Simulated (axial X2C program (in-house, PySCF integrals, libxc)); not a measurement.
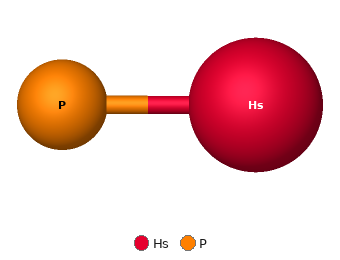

**Figure 1.** The molecule at the reference distance of 2.128 Å.

# Relativistic diatomic calculation, with input and output: HsP⁻

- system: HsP⁻, single determinant with M_S = 2 and |Λ| = 0.
- method: HF, spin-free X2C-1e, Hs dyall-acv3z, P dyall-av3z (cores contracted) (axial X2C program (in-house, PySCF integrals, libxc))

## Results in brief

```tsv
quantity	value
outcome	converged
bond length rₑ	2.176 Å
ωₑ	461.9 cm⁻¹
energy at the minimum	−42944.37465 hartree
depth below the fragments	1.60 eV
largest ⟨S²⟩ along the curve	6.39
hardware	1 thread of Arm Neoverse V1, 24 GiB of memory available, shared host
wall time	7.4 s
```

## Notes

Hartree–Fock lacks correlation, so it usually binds too weakly. Limits: 5 of the 10 points asked for were kept.

## The input
```
{"zs": [108, 15], "q": -1, "bas": ["dyall-acv3z", "dyall-av3z"], "levels": ["PBE0", "HF", "PW91"], "cc": true, "r0": 2.27, "thr": -2.0, "nmax": 90, "npts": 10, "nst": 2, "ntry": 6}
```

The line is the task of a batch: nuclear charges, charge, bases, the levels to run, a first guess of the distance and further settings. This report covers HF without spin-orbit coupling. The log is that of the reference distance 2.128 Å.

Launched within a batch (the task file carries these settings):
```bash
python <driver script> task.json out
```

## The program's output
```
spin-free X2C-1e  HF
basis functions 292  fitting functions 1322  grid points 5081
iter        total energy     max residual
   1     -42944.312074539     1.77e+00
   2     -42944.366419561     1.17e-02
   3     -42944.369525469     6.68e-03
   4     -42944.370679135     4.78e-03
   5     -42944.371506239     2.71e-03
   6     -42944.372272418     2.30e-03
   7     -42944.372907657     1.42e-03
   8     -42944.373342481     8.74e-04
   9     -42944.373565871     4.56e-04
  10     -42944.373620690     2.83e-04
  11     -42944.373633379     1.72e-04
  12     -42944.373639155     1.59e-04
  13     -42944.373643848     9.02e-05
  14     -42944.373647019     4.67e-05
  15     -42944.373647634     2.21e-05
  16     -42944.373647710     1.45e-05
  17     -42944.373647726     1.05e-05
  18     -42944.373647733     6.23e-06
  19     -42944.373647736     3.75e-06
  20     -42944.373647738     1.55e-06
converged
one-electron -58735.02946775  Coulomb 16063.35927559  exact exchange -675.55452781  xc functional 0.00000000  nuclear repulsion 402.85107222
correlated 14  virtual 350  natural virtual 90  E(MP2) -0.396411920  MP2 remainder -0.032657442
iter   CCSD correlation   residual
   1     -0.341546783   2.28e-01
   2     -0.357461753   1.05e-01
   3     -0.363257386   4.63e-02
   4     -0.364638674   2.27e-02
   5     -0.365440623   1.22e-02
   6     -0.365574216   4.65e-03
   7     -0.365614401   2.04e-03
   8     -0.365646724   7.87e-04
   9     -0.365636517   3.64e-04
  10     -0.365644020   1.47e-04
  11     -0.365639581   6.84e-05
  12     -0.365640799   3.05e-05
  13     -0.365640653   1.28e-05
  14     -0.365640644   5.58e-06
(T) -0.024062279403547996  T1 0.0606  D1 0.1130  max T2 0.059
```

## The points of the curve

| R (Å) | E (hartree) | dipole (D; origin at the first atom, positive when the second is positive) | highest filled (eV) | lowest empty (eV) |
| --- | --- | --- | --- | --- |
| 2.000 | −42944.356885 | −5.71 | −1.62 | 1.97 |
| 2.064 | −42944.368356 | −6.29 | −1.69 | 1.96 |
| 2.128 | −42944.373648 | −6.83 | −1.77 | 1.96 |
| 2.203 | −42944.374371 | −7.38 | −1.85 | 1.95 |
| 2.277 | −42944.371314 | −7.89 | −1.92 | 1.95 |

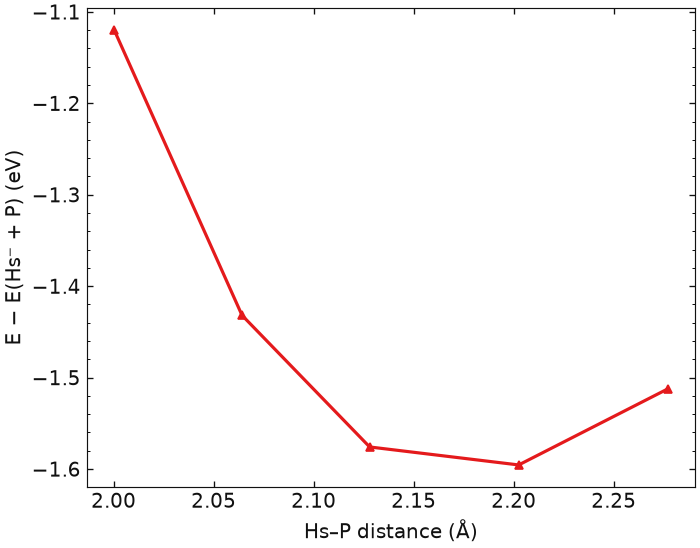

**Figure 2.** Energy at 5 bond lengths, for one set of occupations held fixed; the line joins the points. A polynomial of degree 3 through 5 points gives rₑ = 2.176 Å, ωₑ = 461.9 cm⁻¹ and Bₑ = 0.1282 cm⁻¹. The minimum lies 1.60 eV below Hs⁻ + P, each computed as one determinant at the same level.

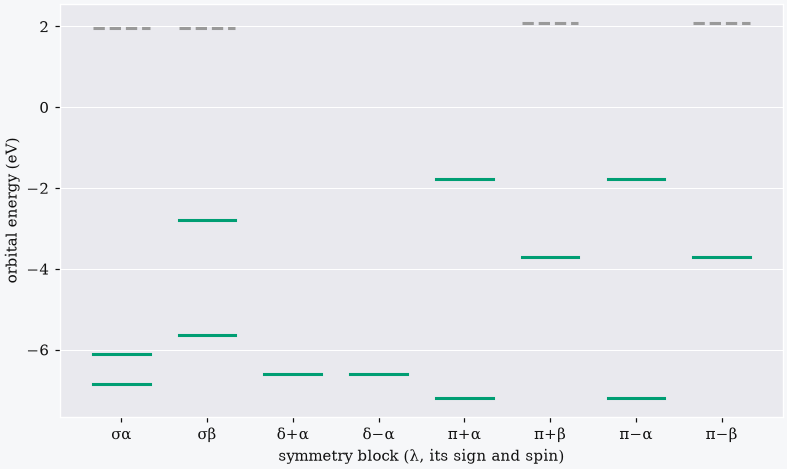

**Figure 3.** Orbital energies near the frontier at 2.13 Å, filled (solid) and empty (dashed); a label such as π−α means λ = −1 and α spin. The highest filled orbital (π+α; 54 % P p, 29 % Hs p) lies at −1.77 eV, the lowest empty one (σα; 95 % Hs p, 3 % Hs s) at 1.96 eV.
